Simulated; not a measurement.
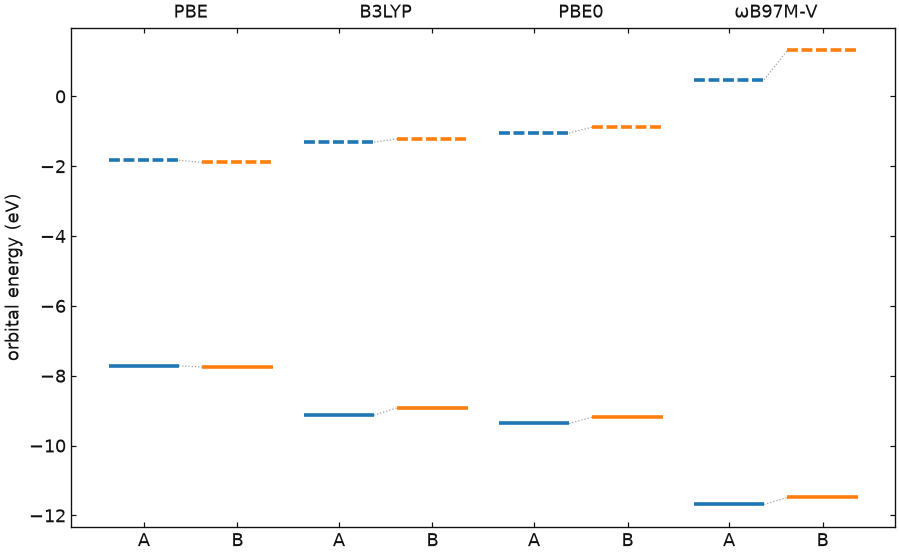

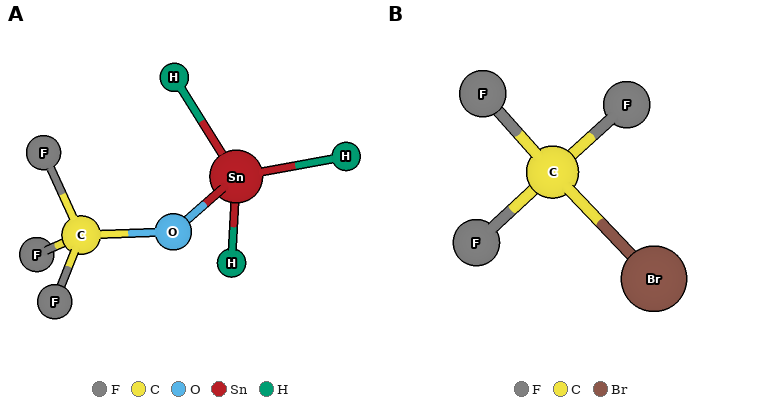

One change: A, CH₃F₃OSn (SMILES FC(F)(F)[O][SnH3]), becomes B, CBrF₃ (SMILES FC(F)(F)Br). SnH₃O (bound through O) on C is replaced by Br. HOMO (solid) and LUMO (dashed) computed in def2-TZVPP at PBE0-D4/def2-TZVP geometries, both minima by their frequencies, gas phase. Empty levels above zero depend strongly on the basis.

**What does the change do to HOMO and LUMO?**

PBE: the HOMO falls by 0.04 eV, the LUMO falls by 0.07 eV, and the separation goes from 5.89 to 5.86 eV. B3LYP: the HOMO rises by 0.21 eV, the LUMO rises by 0.09 eV, and the separation goes from 7.82 to 7.70 eV. PBE0: the HOMO rises by 0.18 eV, the LUMO rises by 0.17 eV, and the separation goes from 8.31 to 8.31 eV. ωB97M-V: the HOMO rises by 0.20 eV, the LUMO rises by 0.85 eV, and the separation goes from 12.16 to 12.80 eV.

**Do the functionals agree on the effect?**

Not on every direction; the HOMO shift lies between −0.04 and 0.21 eV and the LUMO shift between −0.07 and 0.85 eV, while the separations themselves differ by up to 6.9 eV between functionals.

Known limits of this run: core potentials past krypton; spin-orbit coupling is left out, and with Sn it can shift these values.
